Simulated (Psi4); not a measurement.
Property calculation of PbSe

System: PbSe.
Method: HF/def2-SVP, RHF, core potentials def2 (Psi4 1.11).

The geometry comes from this level: PBE0-D4/def2-TZVP.

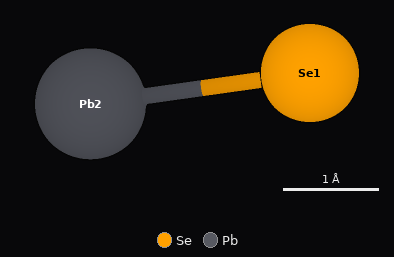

*The structure as given in the input (ball-and-stick view, seen at a tilt; atoms are numbered from 1 in the order of the input). Sticks mark near contacts.*

Input file (job.py)
```python
import psi4

psi4.set_memory('1600 MB')
psi4.set_num_threads(1)
psi4.set_output_file('psi4.out', False)

m = psi4.geometry("""
Se     0.000000     0.000000    -0.004980
Pb     0.000000     0.000000     2.397170
units angstrom
symmetry c1
""")

options = {'puream': True, 'scf_type': 'pk'}
psi4.set_options(options)

E, wfn = psi4.energy('hf/def2-SVP', return_wfn=True)
psi4.oeprop(wfn, 'DIPOLE', 'QUADRUPOLE', 'MULLIKEN_CHARGES', 'LOWDIN_CHARGES')
print(f'total energy {E:.8f} hartree = {E * 27.211386:.5f} eV')
```

Launch command:
```bash
python job.py
```

Log
```
Psi4 1.11 release

   => Loading Basis Set <=

    Name: DEF2-SVP
    Role: ORBITAL
    Keyword: BASIS

    !!!  WARNING: ECP capability is in beta. Please check occupations closely.  !!!

         ---------------------------------------------------------
                                   SCF
                              RHF Reference
                        1 Threads,   1525 MiB Core
         ---------------------------------------------------------

  ==> Geometry <==

    Molecular point group: c1
    Full point group: C_inf_v

    Geometry (in Angstrom), charge = 0, multiplicity = 1:

       Center              X                  Y                   Z               Mass
    ------------   -----------------  -----------------  -----------------  -----------------
         SE           0.000000000000     0.000000000000    -1.735335049251    79.916521800000
         PB           0.000000000000     0.000000000000     0.666814950749   207.976652500000

  Running in c1 symmetry.

  Rotational constants: A = ************  B =      0.05060  C =      0.05060 [cm^-1]
  Rotational constants: A = ************  B =   1517.04046  C =   1517.04046 [MHz]
  Nuclear repulsion =  164.779282551530940

  Charge       = 0
  Multiplicity = 1
  Electrons    = 56
  Nalpha       = 28
  Nbeta        = 28

  ==> Algorithm <==

  SCF Algorithm Type is PK.
  DIIS enabled.
  MOM disabled.
  Fractional occupation disabled.
  Guess Type is SAD.
  Energy threshold   = 1.00e-06
  Density threshold  = 1.00e-06
  Integral threshold = 1.00e-12

  ==> Primary Basis <==

  Basis Set: DEF2-SVP
    Blend: DEF2-SVP
    Number of shells: 22
    Number of basis functions: 58
    Number of Cartesian functions: 63
    Spherical Harmonics?: true
    Max angular momentum: 2

  Core potential: DEF2-SVP
    Number of shells: 4
    Number of ECP primitives: 18
    Number of ECP core electrons: 60
    Max angular momentum: 3

  ==> Integral Setup <==

  Using in-core PK algorithm.
   Calculation information:
      Number of atoms:                   2
      Number of AO shells:              22
      Number of primitives:             53
      Number of atomic orbitals:        63
      Number of basis functions:        58

      Integral cutoff                 1.00e-12
      Number of threads:                 1

  Performing in-core PK
  Using 2929232 doubles for integral storage.
  We computed 30498 shell quartets total.
  Whereas there are 32131 unique shell quartets.

  ==> DiskJK: Disk-Based J/K Matrices <==

    J tasked:                  Yes
    K tasked:                  Yes
    wK tasked:                  No
    Memory [MiB]:             1144
    Schwarz Cutoff:          1E-12

  Minimum eigenvalue in the overlap matrix is 1.4941248560E-02.
  Reciprocal condition number of the overlap matrix is 4.3879016090E-03.
    Using symmetric orthogonalization.

  ==> Pre-Iterations <==

  SCF Guess: Superposition of Atomic Densities via on-the-fly atomic UHF (no occupation information).

   -------------------------
    Irrep   Nso     Nmo
   -------------------------
     A         58      58
   -------------------------
    Total      58      58
   -------------------------

  ==> Iterations <==

                        Total Energy        Delta E     RMS |[F,P]|

   @RHF iter SAD: -2586.71862099689315   -2.58672e+03   0.00000e+00
   @RHF iter   1: -2590.66233024638314   -3.94371e+00   2.88339e-02 ADIIS/DIIS
   @RHF iter   2: -2590.26291256378909    3.99418e-01   2.70856e-02 ADIIS/DIIS
   @RHF iter   3: -2591.37507595128727   -1.11216e+00   4.26349e-03 ADIIS/DIIS
   @RHF iter   4: -2591.42643877442288   -5.13628e-02   1.06244e-03 ADIIS/DIIS
   @RHF iter   5: -2591.42967080520930   -3.23203e-03   1.98469e-04 ADIIS/DIIS
   @RHF iter   6: -2591.42990263750380   -2.31832e-04   7.48451e-05 DIIS
   @RHF iter   7: -2591.42995273816177   -5.01007e-05   3.50208e-05 DIIS
   @RHF iter   8: -2591.42996463665077   -1.18985e-05   8.93189e-06 DIIS
   @RHF iter   9: -2591.42996574755080   -1.11090e-06   1.01576e-06 DIIS
   @RHF iter  10: -2591.42996575537381   -7.82302e-09   2.28557e-07 DIIS
  Energy and wave function converged.

  ==> Post-Iterations <==

    Orbital Energies [Eh]
    ---------------------

    Doubly Occupied:

       1A   -460.745438     2A    -60.573382     3A    -54.189406
       4A    -54.189137     5A    -54.189137     6A     -8.853758
       7A     -6.589432     8A     -6.586445     9A     -6.586444
      10A     -6.210663    11A     -3.896269    12A     -3.896268
      13A     -3.888806    14A     -2.576691    15A     -2.575296
      16A     -2.575294    17A     -2.572878    18A     -2.572878
      19A     -1.118816    20A     -1.117787    21A     -1.117787
      22A     -1.110548    23A     -1.110546    24A     -0.834373
      25A     -0.582817    26A     -0.333255    27A     -0.317795
      28A     -0.317790

    Virtual:

      29A      0.006171    30A      0.006171    31A      0.116754
      32A      0.280905    33A      0.335051    34A      0.335051
      35A      0.348514    36A      0.442794    37A      0.442794
      38A      0.466869    39A      0.466870    40A      0.518249
      41A      0.631297    42A      0.739381    43A      0.739381
      44A      0.762252    45A      0.762252    46A      0.856409
      47A      0.892517    48A      0.892517    49A      1.167400
      50A      3.556564    51A      3.556564    52A      3.611962
      53A      3.611964    54A      3.784004    55A     20.366319
      56A     20.366320    57A     21.094741    58A     56.547238

    Final Occupation by Irrep:
              A
    DOCC [    28 ]
    NA   [    28 ]
    NB   [    28 ]

  @RHF Final Energy: -2591.42996575537381

   => Energetics <=

    Nuclear Repulsion Energy =            164.7792825515309403
    One-Electron Energy =               -4009.9602229019701554
    Two-Electron Energy =                1253.7509745950655997
    Total Energy =                      -2591.4299657553738143

Computation Completed

Properties will be evaluated at   0.000000,   0.000000,   0.000000 [a0]

Properties computed using the SCF density matrix

 Multipole Moments:

 ------------------------------------------------------------------------------------
     Multipole            Electronic (a.u.)      Nuclear  (a.u.)        Total (a.u.)
 ------------------------------------------------------------------------------------

 L = 1.  Multiply by 2.5417464519 to convert [e a0] to [Debye]
 Dipole X            :         -0.0000000            0.0000000           -0.0000000
 Dipole Y            :          0.0000000            0.0000000            0.0000000
 Dipole Z            :         85.5580346          -83.7743234            1.7837113
 Magnitude           :                                                    1.7837113

 ------------------------------------------------------------------------------------

	total time  =          2 seconds =       0.03 minutes

Properties will be evaluated at   0.000000,   0.000000,   0.000000 [a0]
OEProp: No title given, name of density matrix used for the following properties is 'SCF density'

 Multipole Moments:

 ------------------------------------------------------------------------------------
     Multipole            Electronic (a.u.)      Nuclear  (a.u.)        Total (a.u.)
 ------------------------------------------------------------------------------------

 L = 1.  Multiply by 2.5417464519 to convert [e a0] to [Debye]
 Dipole X            :         -0.0000000            0.0000000           -0.0000000
 Dipole Y            :          0.0000000            0.0000000            0.0000000
 Dipole Z            :         85.5580346          -83.7743234            1.7837113
 Magnitude           :                                                    1.7837113

 L = 2.  Multiply by 1.3450342976 to convert [e a0^2] to [Debye ang]
 Quadrupole XX       :        -33.8124289            0.0000000          -33.8124289
 Quadrupole XY       :          0.0000727            0.0000000            0.0000727
 Quadrupole XZ       :          0.0000001            0.0000000            0.0000001
 Quadrupole YY       :        -33.8122703            0.0000000          -33.8122703
 Quadrupole YZ       :          0.0000001            0.0000000            0.0000001
 Quadrupole ZZ       :       -439.0643217          400.5638809          -38.5004408
 Traceless XX        :        135.0839114         -133.5212936            1.5626178
 Traceless YY        :        135.0840700         -133.5212936            1.5627763
 Traceless ZZ        :       -270.1679814          267.0425873           -3.1253941

 ------------------------------------------------------------------------------------
  Mulliken Charges: (a.u.)
   Center  Symbol    Alpha    Beta     Spin     Total
       1    SE    17.24344 17.24344  0.00000 -0.48687
       2    PB    10.75656 10.75656  0.00000  0.48687

   Total alpha = 28.00000, Total beta = 28.00000, Total charge = -0.00000

  Lowdin Charges: (a.u.)
   Center  Symbol    Alpha    Beta     Spin     Total
       1    SE    17.14561 17.14561  0.00000 -0.29121
       2    PB    10.85439 10.85439  0.00000  0.29121

  Total alpha = 28.00000, Total beta = 28.00000, Total charge = -0.00000
```

Standard output
```
total energy -2591.42996576 hartree = -70516.40109 eV
```

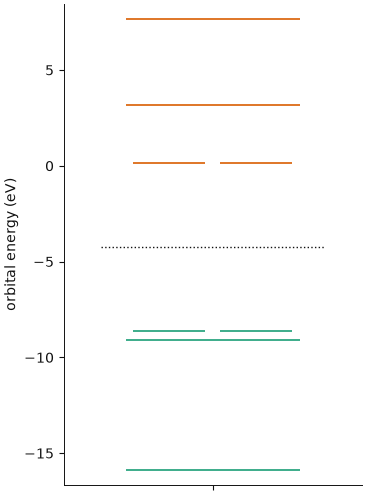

*Orbital energies near the frontier; the dotted line parts filled from empty levels, and levels within 0.02 eV of each other stand side by side.*

Highest filled −8.65 eV, lowest empty 0.17 eV, 8.82 eV apart.

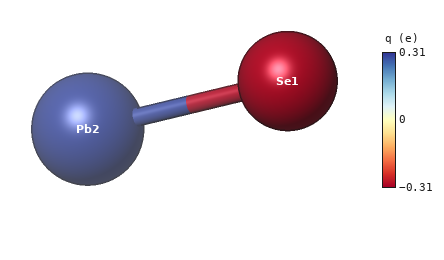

*Löwdin charges, as the colour of each atom (ball-and-stick view, seen at a tilt; atoms are numbered from 1 in the order of the input).*

By element: Se −0.29 and Pb +0.29 e.

Summary

```json
{"quantity": "outcome", "value": "converged"}
{"quantity": "total energy", "value": "−2591.429966 hartree"}
{"quantity": "basis functions", "value": "58"}
{"quantity": "HOMO", "value": "−8.65 eV"}
{"quantity": "LUMO", "value": "0.17 eV"}
{"quantity": "dipole moment", "value": "4.53 D"}
{"quantity": "hardware", "value": "1 thread of AMD EPYC (Zen 3), 192 GiB of memory available, shared host"}
{"quantity": "wall time", "value": "5.4 s"}
{"quantity": "peak memory", "value": "0.21 GiB"}
```
